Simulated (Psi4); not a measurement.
# TiNH2Cl3 (charge −1): single-point calculation

- system: TiNH2Cl3, charge −1, multiplicity 2
- method: r2SCAN/cc-pVDZ, UKS (Psi4 1.11)

The run did not end well. The geometry is that of the parent species in another charge or spin state. The geometry comes from this level: PBE0-D4/def2-TZVP.

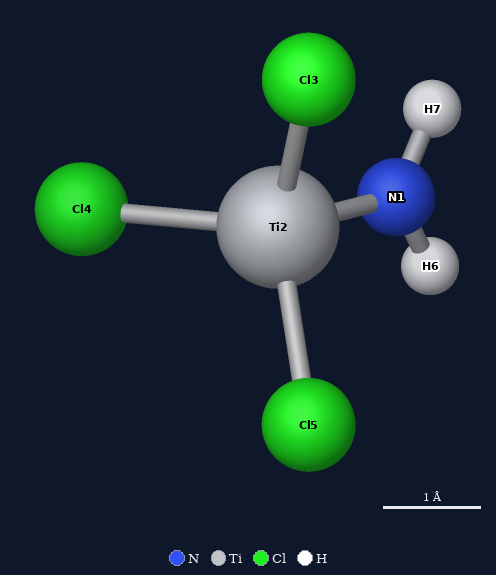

The input geometry (ball-and-stick view, seen at a tilt; atoms are numbered from 1 in the order of the input). Sticks mark near contacts. Bond lengths as drawn: Cl–Ti 2.18 to 2.19 Å, H–N 1.01 Å and N–Ti 1.84 Å.

Input (cl3h2nti.py):
```python
import psi4

psi4.set_memory('1600 MB')
psi4.set_num_threads(1)
psi4.set_output_file('cl3h2nti.out', False)

m = psi4.geometry("""
-1 2
N     -1.27821075     0.90631265     1.53653631
Ti     0.78612607    -0.51646215    -0.86757326
Cl     3.63299847    -2.72517404     1.13326876
Cl    -1.45773473    -3.01354625    -3.29341469
Cl     2.32870950     2.56757089    -3.12655187
H     -2.26804929     2.52221746     1.28350198
H     -1.62837700     0.13020213     3.24825024
units au
symmetry c1
""")

psi4.set_options({
    'basis': 'cc-pVDZ',
    'reference': 'uks',
    'puream': True,
    'scf_type': 'pk',
    'dft_radial_points': 35,
    'dft_spherical_points': 110,
    'maxiter': 100,
})

e = psi4.energy('r2scan')
print(f'r2scan energy: {e:.10f} Eh')
```

Hardware: 1 thread of Intel Xeon @ 2.50GHz (Skylake/Cascade Lake), 16 GiB of memory available, shared host.

Launched with:
```bash
python cl3h2nti.py
```

Log:
```
Psi4 1.11 release

   => Loading Basis Set <=

    Name: CC-PVDZ
    Role: ORBITAL
    Keyword: BASIS

         ---------------------------------------------------------
                                   SCF
                              UKS Reference
                        1 Threads,   1525 MiB Core
         ---------------------------------------------------------

  ==> Geometry <==

    Molecular point group: c1
    Full point group: C1

    Geometry (in Bohr), charge = -1, multiplicity = 2:

       Center              X                  Y                   Z               Mass
    ------------   -----------------  -----------------  -----------------  -----------------
         N           -2.304815821105     1.618624599281     2.723134510891    14.003074004430
         TI          -0.240479001105     0.195849799281     0.319024940891    47.947941980000
         CL           2.606393398895    -2.012862090719     2.319866960891    34.968852682000
         CL          -2.484339801105    -2.301234300719    -2.106816489109    34.968852682000
         CL           1.302104428895     3.279882839281    -1.939953669109    34.968852682000
         H           -3.294654361105     3.234529409281     2.470100180891     1.007825032230
         H           -2.654982071105     0.842514079281     4.434848440891     1.007825032230

  Running in c1 symmetry.

  Rotational constants: A =      0.05334  B =      0.05074  C =      0.03703 [cm^-1]
  Rotational constants: A =   1599.17353  B =   1521.09117  C =   1110.07134 [MHz]
  Nuclear repulsion =  532.629389514956983

  Charge       = -1
  Multiplicity = 2
  Electrons    = 83
  Nalpha       = 42
  Nbeta        = 41

  ==> Algorithm <==

  SCF Algorithm Type is PK.
  DIIS enabled.
  MOM disabled.
  Fractional occupation disabled.
  Guess Type is SAD.
  Energy threshold   = 1.00e-06
  Density threshold  = 1.00e-06
  Integral threshold = 1.00e-12

  ==> Primary Basis <==

  Basis Set: CC-PVDZ
    Blend: CC-PVDZ
    Number of shells: 51
    Number of basis functions: 121
    Number of Cartesian functions: 131
    Spherical Harmonics?: true
    Max angular momentum: 3

  ==> DFT Potential <==

   => LibXC <=

    Version 7.1.2

   => Composite Functional: R2SCAN <=

    r2SCAN Meta-GGA XC Functional  (0.1021/acs.jpclett.0c02405)

    Deriv               =              1
    GGA                 =           TRUE
    Meta                =           TRUE

    Exchange Hybrid     =          FALSE
    MP2 Hybrid          =          FALSE

   => Exchange Functionals <=

    1.0000   XC_MGGA_X_R2SCAN

   => Correlation Functionals <=

    1.0000   XC_MGGA_C_R2SCAN

   => LibXC Density Thresholds  <==

    XC_MGGA_C_R2SCAN:  1.00E-15
    XC_MGGA_X_R2SCAN:  1.00E-11

   => Molecular Quadrature <=

    Radial Scheme          =       TREUTLER
    Pruning Scheme         =           NONE
    Nuclear Scheme         =       TREUTLER

    Blocking Scheme        =         OCTREE
    BS radius alpha        =              1
    Pruning alpha          =              1
    Radial Points          =             35
    Spherical Points       =            110
    Total Points           =          26251
    Total Blocks           =            271
    Max Points             =            256
    Max Functions          =            121
    Weights Tolerance      =       1.00E-15

  ==> Integral Setup <==

  Using in-core PK algorithm.
   Calculation information:
      Number of atoms:                   7
      Number of AO shells:              51
      Number of primitives:            356
      Number of atomic orbitals:       131
      Number of basis functions:       121

      Integral cutoff                 1.00e-12
      Number of threads:                 1

  Performing in-core PK
  Using 54486542 doubles for integral storage.
```

What the run reported:

| quantity | value |
| --- | --- |
| outcome | stopped at the time limit |
| wall time | 4 min |
| peak memory | 1.6 GiB |

The run was cut off by its time limit, so the output is incomplete.
